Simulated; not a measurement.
# InCl₃ monolayer: electron bands

InCl₃ monolayer, a = 6.469 Å in the plane. The bands below were computed with PBE (a plane-wave cutoff of 420 eV and 12 × 12 × 1 k-points). Zero is the top of the valence band.

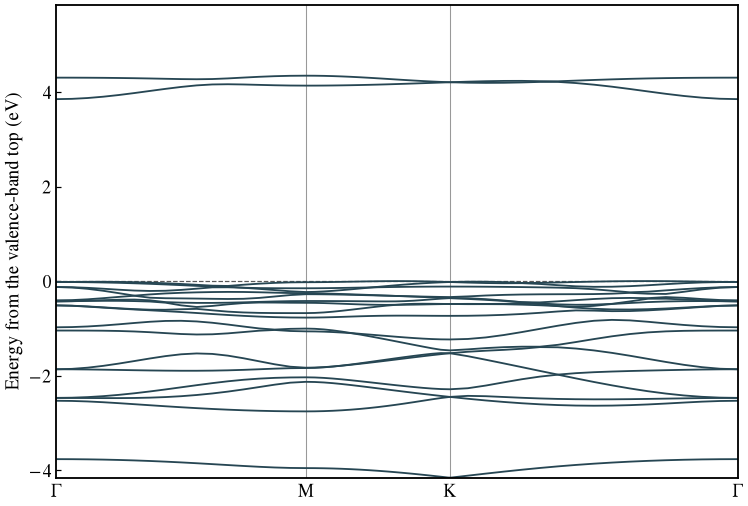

On the lines shown, the highest filled state is between Γ and K (about 31 % of the way from Γ), the lowest empty one at Γ. That makes an indirect gap of 3.85 eV. Vertical transitions start at 3.87 eV, at Γ. Another maximum, between K and M (about 38 % of the way from K), lies only 1 meV lower. The uppermost set of filled bands, 16 in number, spans 2.8 eV on these lines. Gaps from PBE tend to fall short of measured ones, often by a third or more. Spin–orbit coupling is left out.

Measured cost: 1.9 min on 2 threads of Arm Neoverse N1, shared host (SCF, bands and DOS, PBE-D3(BJ), InCl3, 8 atoms, k-mesh 12×12×1, cutoff 420 eV).
